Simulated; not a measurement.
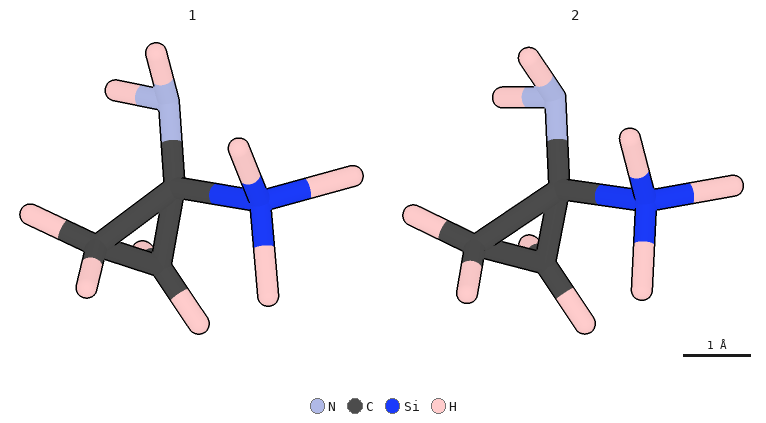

Two geometries of C3H9NSi, drawn at one scale. One is the start of a relaxation, the other its converged end. A stick model, seen from a free direction.

Theory: RKS PBE0-D4/STO-3G. Settings: no spin polarisation; force threshold 0.015 eV/Å; at most 40 steps.

> Which of the two is the end point?

Structure 2 is the relaxed one. The run was meant to prepare an end point of a later path (torsion) calculation, from a guessed geometry; whether the relaxed structure still is that end point isn't judged here. Over 9 accepted moves (10 points after the start) the energy falls by 17.4 kcal/mol. Largest force component: 4.5 eV/Å at the start, 0.012 eV/Å at the end. The line search rejected the trial step at point 3 of the run, counted from 0. The forces were under the threshold at step 7 (counted from 0), but the run went on from there. An H atom moves most after the best rigid fit: 0.26 Å. By element the largest moves are H 0.26 Å, N 0.10 Å, C 0.08 Å, Si 0.05 Å. Among the contacts that change: H–Si 1.540 → 1.443 Å, C–N 1.407 → 1.496 Å, C–C 1.447 → 1.518 Å, C–H 1.149 → 1.093 Å. Bond angles that change, for instance: C–N–H 115.3° → 105.7°, C–N–H 113.0° → 105.2°, Si–C–C 114.5° → 119.9°. The run took 29 s on 1 thread of Intel(R) Xeon(R) Platinum 8375C CPU @ 2.90GHz (Ice Lake) (shared host), peak memory 0.14 GiB.

Limits of the set-up: STO-3G is a minimal basis, so the numbers are rough.
